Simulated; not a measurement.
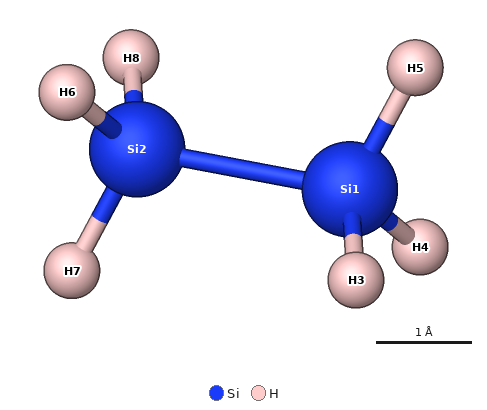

The starting structure (ball-and-stick view, seen at a tilt; atoms are numbered from 1 in the order of the input). Bond lengths as drawn: H–Si 1.51 Å and Si–Si 2.35 Å.

# Molecular dynamics, with input and output: Si₂H₆ (part 1 of 2)

System: Si₂H₆, SMILES [SiH3][SiH3].
Method: RKS PBE-D4/def2-SVP.

It belongs to a series of runs on one base structure; here: dynamics from the start. Figures and captions count atoms from 1; the log counts them from 0 in places.

**Input file**
```yaml
crystal:
  periodic: [false, false, false]
  atoms:
    - { symbol: Si, position_ang: [-0.342963, 0.492794, -1.010998] }
    - { symbol: Si, position_ang: [0.366058, -0.507884, 0.996689] }
    - { symbol: H, position_ang: [0.845451, 0.95968, -1.808793] }
    - { symbol: H, position_ang: [-1.122386, -0.492561, -1.840711] }
    - { symbol: H, position_ang: [-1.22307, 1.679285, -0.720293] }
    - { symbol: H, position_ang: [1.15299, 0.476541, 1.820323] }
    - { symbol: H, position_ang: [1.238859, -1.700275, 0.70841] }
    - { symbol: H, position_ang: [-0.822838, -0.96458, 1.799573] }
basis:
  gaussian: { orbitals: def2-SVP }
hamiltonian:
  xc: pbe
  dispersion: d4
md:
  timestep: 0.5
  n_steps: 150
  ensemble: nvt_langevin
  temperature: 300.0
  initial_velocities: maxwell_boltzmann
  seed: 862475
  friction: 0.05
scf:
  lower_state_search: "off"
```

Launch command:
```bash
dft run input.yaml --threads 1 --pin off --max-ram 2048MiB --backend cpu --events-out ev --progress --plain --runs-dir out
```

**The program's output**
```
Engine: dft, x86_64-unknown-linux-gnu
Functional definition: PBE
  parameter kappa = 0.804
  parameter beta = 0.06672455060314922
  exchange = pbe_x(kappa = kappa, mu = beta*pi^2/3)
  correlation = pbe_c(beta = beta)
these checks for a lower state are left out or cut short: stability, starts, cluster_reference, orbital_swaps, neighbouring_geometries, increment
740 factors; their error is unknown
mean field evaluation 1: about -15838.0210 eV, gradient 1.4e1 eV
mean field evaluation 2: about -15838.7774 eV, gradient 5.4e0 eV
mean field evaluation 4: about -15838.9111 eV, gradient 7.0e-2 eV
mean field evaluation 8: about -15838.8436 eV, gradient 3.7e-4 eV
mean field -15838.84355881 eV, -582.0667648325 hartree, gradient 1.4e-6 eV, S^2 0.000000; 0 other end points of the search recorded, 0 dependent functions left out
the calculation of the forces begins
reference -15838.84359252 eV, -582.0667660715 hartree; 17, 17 occupied and 49, 49 virtual orbitals, 740 factors
md step     0: t =     0.00 fs  T =   262.5 K  F+E_penalty+E_count = -15838.97279955 eV  E_kin = 0.271446 eV  (11 SCF iters)
these checks for a lower state are left out or cut short: stability, starts, cluster_reference, orbital_swaps, neighbouring_geometries, increment
740 factors; their error is unknown
mean field evaluation 16: about -15838.9083 eV, gradient 1.1e-3 eV
mean field -15838.84063742 eV, -582.0666574735 hartree, gradient 1.5e-6 eV, S^2 0.000000; 0 other end points of the search recorded, 0 dependent functions left out
the calculation of the forces begins
reference -15838.84067114 eV, -582.0666587128 hartree; 17, 17 occupied and 49, 49 virtual orbitals, 740 factors
md step     1: t =     0.50 fs  T =   295.0 K  F+E_penalty+E_count = -15838.96994283 eV  E_kin = 0.305084 eV  (16 SCF iters)
[... from here on the SCF iterations and repeated set-up lines of each step are left out, up to the last step ...]
md step     2: t =     1.00 fs  T =   313.3 K  F+E_penalty+E_count = -15838.96165517 eV  E_kin = 0.324004 eV  (17 SCF iters)
md step     3: t =     1.50 fs  T =   278.4 K  F+E_penalty+E_count = -15838.94810719 eV  E_kin = 0.287856 eV  (18 SCF iters)
md step     4: t =     2.00 fs  T =   254.3 K  F+E_penalty+E_count = -15838.93116252 eV  E_kin = 0.262985 eV  (18 SCF iters)
md step     5: t =     2.50 fs  T =   223.7 K  F+E_penalty+E_count = -15838.91352350 eV  E_kin = 0.231336 eV  (18 SCF iters)
md step     6: t =     3.00 fs  T =   246.8 K  F+E_penalty+E_count = -15838.89488674 eV  E_kin = 0.255258 eV  (18 SCF iters)
md step     7: t =     3.50 fs  T =   229.7 K  F+E_penalty+E_count = -15838.87553518 eV  E_kin = 0.237478 eV  (18 SCF iters)
md step     8: t =     4.00 fs  T =   185.6 K  F+E_penalty+E_count = -15838.86058075 eV  E_kin = 0.191898 eV  (18 SCF iters)
md step     9: t =     4.50 fs  T =   178.1 K  F+E_penalty+E_count = -15838.85135670 eV  E_kin = 0.184209 eV  (18 SCF iters)
md step    10: t =     5.00 fs  T =   194.1 K  F+E_penalty+E_count = -15838.84962779 eV  E_kin = 0.200765 eV  (18 SCF iters)
md step    11: t =     5.50 fs  T =   182.1 K  F+E_penalty+E_count = -15838.85444784 eV  E_kin = 0.188338 eV  (18 SCF iters)
md step    12: t =     6.00 fs  T =   198.0 K  F+E_penalty+E_count = -15838.86299179 eV  E_kin = 0.204751 eV  (18 SCF iters)
md step    13: t =     6.50 fs  T =   205.8 K  F+E_penalty+E_count = -15838.87292465 eV  E_kin = 0.212851 eV  (18 SCF iters)
md step    14: t =     7.00 fs  T =   225.6 K  F+E_penalty+E_count = -15838.88353424 eV  E_kin = 0.233286 eV  (18 SCF iters)
md step    15: t =     7.50 fs  T =   260.7 K  F+E_penalty+E_count = -15838.89092143 eV  E_kin = 0.269601 eV  (18 SCF iters)
md step    16: t =     8.00 fs  T =   277.9 K  F+E_penalty+E_count = -15838.89278580 eV  E_kin = 0.287410 eV  (18 SCF iters)
md step    17: t =     8.50 fs  T =   256.5 K  F+E_penalty+E_count = -15838.88924698 eV  E_kin = 0.265287 eV  (18 SCF iters)
md step    18: t =     9.00 fs  T =   243.8 K  F+E_penalty+E_count = -15838.87926233 eV  E_kin = 0.252134 eV  (18 SCF iters)
md step    19: t =     9.50 fs  T =   208.5 K  F+E_penalty+E_count = -15838.86323979 eV  E_kin = 0.215648 eV  (18 SCF iters)
md step    20: t =    10.00 fs  T =   193.4 K  F+E_penalty+E_count = -15838.84586581 eV  E_kin = 0.200042 eV  (18 SCF iters)
md step    21: t =    10.50 fs  T =   157.5 K  F+E_penalty+E_count = -15838.83034189 eV  E_kin = 0.162916 eV  (18 SCF iters)
md step    22: t =    11.00 fs  T =   191.5 K  F+E_penalty+E_count = -15838.81650592 eV  E_kin = 0.198068 eV  (18 SCF iters)
md step    23: t =    11.50 fs  T =   162.4 K  F+E_penalty+E_count = -15838.80612909 eV  E_kin = 0.167905 eV  (18 SCF iters)
md step    24: t =    12.00 fs  T =   156.0 K  F+E_penalty+E_count = -15838.80059183 eV  E_kin = 0.161356 eV  (18 SCF iters)
md step    25: t =    12.50 fs  T =   176.2 K  F+E_penalty+E_count = -15838.79991741 eV  E_kin = 0.182250 eV  (18 SCF iters)
md step    26: t =    13.00 fs  T =   200.7 K  F+E_penalty+E_count = -15838.80571768 eV  E_kin = 0.207517 eV  (18 SCF iters)
md step    27: t =    13.50 fs  T =   210.1 K  F+E_penalty+E_count = -15838.81610959 eV  E_kin = 0.217286 eV  (18 SCF iters)
md step    28: t =    14.00 fs  T =   226.3 K  F+E_penalty+E_count = -15838.82512224 eV  E_kin = 0.233986 eV  (18 SCF iters)
md step    29: t =    14.50 fs  T =   247.1 K  F+E_penalty+E_count = -15838.83359863 eV  E_kin = 0.255550 eV  (18 SCF iters)
md step    30: t =    15.00 fs  T =   241.8 K  F+E_penalty+E_count = -15838.84210501 eV  E_kin = 0.249991 eV  (18 SCF iters)
md step    31: t =    15.50 fs  T =   264.3 K  F+E_penalty+E_count = -15838.84827055 eV  E_kin = 0.273276 eV  (18 SCF iters)
md step    32: t =    16.00 fs  T =   287.1 K  F+E_penalty+E_count = -15838.85251435 eV  E_kin = 0.296840 eV  (18 SCF iters)
md step    33: t =    16.50 fs  T =   295.3 K  F+E_penalty+E_count = -15838.85422697 eV  E_kin = 0.305315 eV  (18 SCF iters)
md step    34: t =    17.00 fs  T =   322.8 K  F+E_penalty+E_count = -15838.85178219 eV  E_kin = 0.333783 eV  (17 SCF iters)
md step    35: t =    17.50 fs  T =   269.5 K  F+E_penalty+E_count = -15838.84797699 eV  E_kin = 0.278687 eV  (17 SCF iters)
md step    36: t =    18.00 fs  T =   278.5 K  F+E_penalty+E_count = -15838.84443840 eV  E_kin = 0.288034 eV  (18 SCF iters)
md step    37: t =    18.50 fs  T =   340.9 K  F+E_penalty+E_count = -15838.83969524 eV  E_kin = 0.352559 eV  (18 SCF iters)
md step    38: t =    19.00 fs  T =   326.0 K  F+E_penalty+E_count = -15838.83310925 eV  E_kin = 0.337092 eV  (18 SCF iters)
md step    39: t =    19.50 fs  T =   330.1 K  F+E_penalty+E_count = -15838.82493383 eV  E_kin = 0.341361 eV  (18 SCF iters)
md step    40: t =    20.00 fs  T =   335.9 K  F+E_penalty+E_count = -15838.81832201 eV  E_kin = 0.347355 eV  (18 SCF iters)
md step    41: t =    20.50 fs  T =   300.9 K  F+E_penalty+E_count = -15838.81328580 eV  E_kin = 0.311148 eV  (18 SCF iters)
md step    42: t =    21.00 fs  T =   297.5 K  F+E_penalty+E_count = -15838.81136497 eV  E_kin = 0.307653 eV  (17 SCF iters)
md step    43: t =    21.50 fs  T =   341.8 K  F+E_penalty+E_count = -15838.81043760 eV  E_kin = 0.353411 eV  (17 SCF iters)
md step    44: t =    22.00 fs  T =   337.6 K  F+E_penalty+E_count = -15838.81367795 eV  E_kin = 0.349117 eV  (18 SCF iters)
md step    45: t =    22.50 fs  T =   362.8 K  F+E_penalty+E_count = -15838.82717804 eV  E_kin = 0.375145 eV  (18 SCF iters)
md step    46: t =    23.00 fs  T =   357.2 K  F+E_penalty+E_count = -15838.84443520 eV  E_kin = 0.369327 eV  (18 SCF iters)
md step    47: t =    23.50 fs  T =   389.3 K  F+E_penalty+E_count = -15838.86267160 eV  E_kin = 0.402531 eV  (18 SCF iters)
md step    48: t =    24.00 fs  T =   407.4 K  F+E_penalty+E_count = -15838.87537838 eV  E_kin = 0.421283 eV  (18 SCF iters, 3 dispersion substeps)
md step    49: t =    24.50 fs  T =   380.2 K  F+E_penalty+E_count = -15838.87632216 eV  E_kin = 0.393119 eV  (18 SCF iters, 3 dispersion substeps)
md step    50: t =    25.00 fs  T =   374.4 K  F+E_penalty+E_count = -15838.86662511 eV  E_kin = 0.387126 eV  (18 SCF iters, 3 dispersion substeps)
md step    51: t =    25.50 fs  T =   362.4 K  F+E_penalty+E_count = -15838.84827387 eV  E_kin = 0.374789 eV  (18 SCF iters, 3 dispersion substeps)
md step    52: t =    26.00 fs  T =   292.5 K  F+E_penalty+E_count = -15838.82572914 eV  E_kin = 0.302514 eV  (18 SCF iters, 3 dispersion substeps)
md step    53: t =    26.50 fs  T =   281.3 K  F+E_penalty+E_count = -15838.80599305 eV  E_kin = 0.290873 eV  (18 SCF iters, 3 dispersion substeps)
md step    54: t =    27.00 fs  T =   295.4 K  F+E_penalty+E_count = -15838.79051701 eV  E_kin = 0.305508 eV  (18 SCF iters, 3 dispersion substeps)
md step    55: t =    27.50 fs  T =   295.0 K  F+E_penalty+E_count = -15838.77768592 eV  E_kin = 0.305027 eV  (18 SCF iters, 3 dispersion substeps)
md step    56: t =    28.00 fs  T =   271.5 K  F+E_penalty+E_count = -15838.76872515 eV  E_kin = 0.280748 eV  (18 SCF iters, 3 dispersion substeps)
md step    57: t =    28.50 fs  T =   281.6 K  F+E_penalty+E_count = -15838.76357310 eV  E_kin = 0.291215 eV  (18 SCF iters, 3 dispersion substeps)
md step    58: t =    29.00 fs  T =   274.8 K  F+E_penalty+E_count = -15838.76098573 eV  E_kin = 0.284208 eV  (18 SCF iters, 3 dispersion substeps)
md step    59: t =    29.50 fs  T =   305.7 K  F+E_penalty+E_count = -15838.75996047 eV  E_kin = 0.316143 eV  (18 SCF iters, 3 dispersion substeps)
md step    60: t =    30.00 fs  T =   300.0 K  F+E_penalty+E_count = -15838.75832587 eV  E_kin = 0.310253 eV  (18 SCF iters, 3 dispersion substeps)
md step    61: t =    30.50 fs  T =   302.7 K  F+E_penalty+E_count = -15838.75267273 eV  E_kin = 0.313028 eV  (18 SCF iters, 3 dispersion substeps)
md step    62: t =    31.00 fs  T =   350.0 K  F+E_penalty+E_count = -15838.74242327 eV  E_kin = 0.361946 eV  (18 SCF iters, 3 dispersion substeps)
md step    63: t =    31.50 fs  T =   334.6 K  F+E_penalty+E_count = -15838.72929084 eV  E_kin = 0.346036 eV  (18 SCF iters, 3 dispersion substeps)
md step    64: t =    32.00 fs  T =   304.0 K  F+E_penalty+E_count = -15838.71583554 eV  E_kin = 0.314398 eV  (18 SCF iters, 3 dispersion substeps)
md step    65: t =    32.50 fs  T =   292.9 K  F+E_penalty+E_count = -15838.70313688 eV  E_kin = 0.302857 eV  (18 SCF iters, 3 dispersion substeps)
md step    66: t =    33.00 fs  T =   341.5 K  F+E_penalty+E_count = -15838.68986874 eV  E_kin = 0.353144 eV  (18 SCF iters, 3 dispersion substeps)
md step    67: t =    33.50 fs  T =   330.9 K  F+E_penalty+E_count = -15838.67374155 eV  E_kin = 0.342157 eV  (18 SCF iters, 3 dispersion substeps)
md step    68: t =    34.00 fs  T =   296.4 K  F+E_penalty+E_count = -15838.65759290 eV  E_kin = 0.306491 eV  (18 SCF iters, 3 dispersion substeps)
md step    69: t =    34.50 fs  T =   294.3 K  F+E_penalty+E_count = -15838.64817570 eV  E_kin = 0.304374 eV  (18 SCF iters, 3 dispersion substeps)
md step    70: t =    35.00 fs  T =   299.0 K  F+E_penalty+E_count = -15838.64359045 eV  E_kin = 0.309180 eV  (18 SCF iters, 3 dispersion substeps)
md step    71: t =    35.50 fs  T =   313.1 K  F+E_penalty+E_count = -15838.64444851 eV  E_kin = 0.323740 eV  (18 SCF iters, 3 dispersion substeps)
md step    72: t =    36.00 fs  T =   335.5 K  F+E_penalty+E_count = -15838.65283363 eV  E_kin = 0.346940 eV  (18 SCF iters, 3 dispersion substeps)
md step    73: t =    36.50 fs  T =   316.2 K  F+E_penalty+E_count = -15838.65824800 eV  E_kin = 0.326929 eV  (18 SCF iters, 3 dispersion substeps)
md step    74: t =    37.00 fs  T =   313.1 K  F+E_penalty+E_count = -15838.65794568 eV  E_kin = 0.323730 eV  (18 SCF iters, 3 dispersion substeps)
md step    75: t =    37.50 fs  T =   344.4 K  F+E_penalty+E_count = -15838.65758453 eV  E_kin = 0.356115 eV  (18 SCF iters, 3 dispersion substeps)
md step    76: t =    38.00 fs  T =   310.5 K  F+E_penalty+E_count = -15838.65674252 eV  E_kin = 0.321128 eV  (18 SCF iters, 3 dispersion substeps)
md step    77: t =    38.50 fs  T =   308.3 K  F+E_penalty+E_count = -15838.65875500 eV  E_kin = 0.318763 eV  (18 SCF iters, 3 dispersion substeps)
md step    78: t =    39.00 fs  T =   301.3 K  F+E_penalty+E_count = -15838.66651667 eV  E_kin = 0.311614 eV  (18 SCF iters, 3 dispersion substeps)
md step    79: t =    39.50 fs  T =   311.2 K  F+E_penalty+E_count = -15838.68078949 eV  E_kin = 0.321795 eV  (18 SCF iters, 3 dispersion substeps)
md step    80: t =    40.00 fs  T =   351.4 K  F+E_penalty+E_count = -15838.69900261 eV  E_kin = 0.363363 eV  (18 SCF iters, 3 dispersion substeps)
md step    81: t =    40.50 fs  T =   382.0 K  F+E_penalty+E_count = -15838.71693036 eV  E_kin = 0.394980 eV  (18 SCF iters, 3 dispersion substeps)
md step    82: t =    41.00 fs  T =   393.3 K  F+E_penalty+E_count = -15838.73389537 eV  E_kin = 0.406723 eV  (18 SCF iters, 3 dispersion substeps)
md step    83: t =    41.50 fs  T =   378.1 K  F+E_penalty+E_count = -15838.74942667 eV  E_kin = 0.391029 eV  (18 SCF iters, 3 dispersion substeps)
md step    84: t =    42.00 fs  T =   364.9 K  F+E_penalty+E_count = -15838.76235901 eV  E_kin = 0.377322 eV  (18 SCF iters, 3 dispersion substeps)
md step    85: t =    42.50 fs  T =   352.3 K  F+E_penalty+E_count = -15838.77289850 eV  E_kin = 0.364333 eV  (18 SCF iters, 3 dispersion substeps)
md step    86: t =    43.00 fs  T =   319.1 K  F+E_penalty+E_count = -15838.78230870 eV  E_kin = 0.330020 eV  (18 SCF iters, 3 dispersion substeps)
md step    87: t =    43.50 fs  T =   280.8 K  F+E_penalty+E_count = -15838.79101474 eV  E_kin = 0.290356 eV  (18 SCF iters, 3 dispersion substeps)
md step    88: t =    44.00 fs  T =   318.0 K  F+E_penalty+E_count = -15838.80086420 eV  E_kin = 0.328889 eV  (18 SCF iters, 3 dispersion substeps)
md step    89: t =    44.50 fs  T =   319.4 K  F+E_penalty+E_count = -15838.81303455 eV  E_kin = 0.330274 eV  (18 SCF iters, 3 dispersion substeps)
md step    90: t =    45.00 fs  T =   346.5 K  F+E_penalty+E_count = -15838.82688211 eV  E_kin = 0.358268 eV  (18 SCF iters, 3 dispersion substeps)
md step    91: t =    45.50 fs  T =   357.5 K  F+E_penalty+E_count = -15838.83928029 eV  E_kin = 0.369684 eV  (18 SCF iters, 3 dispersion substeps)
md step    92: t =    46.00 fs  T =   400.6 K  F+E_penalty+E_count = -15838.85100185 eV  E_kin = 0.414277 eV  (18 SCF iters, 3 dispersion substeps)
md step    93: t =    46.50 fs  T =   397.9 K  F+E_penalty+E_count = -15838.86422773 eV  E_kin = 0.411512 eV  (18 SCF iters, 3 dispersion substeps)
md step    94: t =    47.00 fs  T =   474.0 K  F+E_penalty+E_count = -15838.88100678 eV  E_kin = 0.490169 eV  (18 SCF iters, 3 dispersion substeps)
md step    95: t =    47.50 fs  T =   515.0 K  F+E_penalty+E_count = -15838.89369960 eV  E_kin = 0.532549 eV  (18 SCF iters, 3 dispersion substeps)
md step    96: t =    48.00 fs  T =   535.6 K  F+E_penalty+E_count = -15838.89378626 eV  E_kin = 0.553854 eV  (18 SCF iters, 3 dispersion substeps)
md step    97: t =    48.50 fs  T =   527.7 K  F+E_penalty+E_count = -15838.88063852 eV  E_kin = 0.545661 eV  (17 SCF iters, 3 dispersion substeps)
md step    98: t =    49.00 fs  T =   479.1 K  F+E_penalty+E_count = -15838.85277140 eV  E_kin = 0.495448 eV  (17 SCF iters, 3 dispersion substeps)
md step    99: t =    49.50 fs  T =   403.4 K  F+E_penalty+E_count = -15838.81550476 eV  E_kin = 0.417190 eV  (17 SCF iters, 3 dispersion substeps)
md step   100: t =    50.00 fs  T =   317.8 K  F+E_penalty+E_count = -15838.78028716 eV  E_kin = 0.328657 eV  (18 SCF iters, 3 dispersion substeps)
md step   101: t =    50.50 fs  T =   275.4 K  F+E_penalty+E_count = -15838.75424300 eV  E_kin = 0.284792 eV  (18 SCF iters, 3 dispersion substeps)
md step   102: t =    51.00 fs  T =   258.2 K  F+E_penalty+E_count = -15838.73820676 eV  E_kin = 0.267014 eV  (18 SCF iters, 3 dispersion substeps)
md step   103: t =    51.50 fs  T =   265.0 K  F+E_penalty+E_count = -15838.73494965 eV  E_kin = 0.274010 eV  (18 SCF iters, 3 dispersion substeps)
md step   104: t =    52.00 fs  T =   273.7 K  F+E_penalty+E_count = -15838.74300391 eV  E_kin = 0.283065 eV  (18 SCF iters, 3 dispersion substeps)
md step   105: t =    52.50 fs  T =   305.0 K  F+E_penalty+E_count = -15838.75247632 eV  E_kin = 0.315437 eV  (18 SCF iters, 3 dispersion substeps)
md step   106: t =    53.00 fs  T =   336.0 K  F+E_penalty+E_count = -15838.76094488 eV  E_kin = 0.347459 eV  (18 SCF iters, 3 dispersion substeps)
md step   107: t =    53.50 fs  T =   373.4 K  F+E_penalty+E_count = -15838.76844261 eV  E_kin = 0.386132 eV  (18 SCF iters, 3 dispersion substeps)
md step   108: t =    54.00 fs  T =   363.3 K  F+E_penalty+E_count = -15838.77274197 eV  E_kin = 0.375692 eV  (18 SCF iters, 3 dispersion substeps)
md step   109: t =    54.50 fs  T =   389.4 K  F+E_penalty+E_count = -15838.77291855 eV  E_kin = 0.402622 eV  (18 SCF iters, 3 dispersion substeps)
md step   110: t =    55.00 fs  T =   407.9 K  F+E_penalty+E_count = -15838.76828217 eV  E_kin = 0.421798 eV  (18 SCF iters, 3 dispersion substeps)
md step   111: t =    55.50 fs  T =   350.4 K  F+E_penalty+E_count = -15838.76055894 eV  E_kin = 0.362308 eV  (18 SCF iters, 3 dispersion substeps)
md step   112: t =    56.00 fs  T =   393.6 K  F+E_penalty+E_count = -15838.75075333 eV  E_kin = 0.407012 eV  (18 SCF iters, 3 dispersion substeps)
md step   113: t =    56.50 fs  T =   336.1 K  F+E_penalty+E_count = -15838.74012472 eV  E_kin = 0.347523 eV  (18 SCF iters, 3 dispersion substeps)
md step   114: t =    57.00 fs  T =   334.3 K  F+E_penalty+E_count = -15838.73171775 eV  E_kin = 0.345716 eV  (18 SCF iters, 3 dispersion substeps)
md step   115: t =    57.50 fs  T =   310.2 K  F+E_penalty+E_count = -15838.72551027 eV  E_kin = 0.320813 eV  (18 SCF iters, 3 dispersion substeps)
md step   116: t =    58.00 fs  T =   331.2 K  F+E_penalty+E_count = -15838.72347905 eV  E_kin = 0.342505 eV  (18 SCF iters, 3 dispersion substeps)
md step   117: t =    58.50 fs  T =   266.6 K  F+E_penalty+E_count = -15838.72768750 eV  E_kin = 0.275672 eV  (18 SCF iters, 3 dispersion substeps)
```

Cost: the PBE-D4/def2-SVP dynamics run behind this (8 atoms in its input) needed 2 min on one thread of AMD EPYC 7R13 (Zen 3), with a peak memory of 0.099 GiB. The host was shared, and the program was a development build.
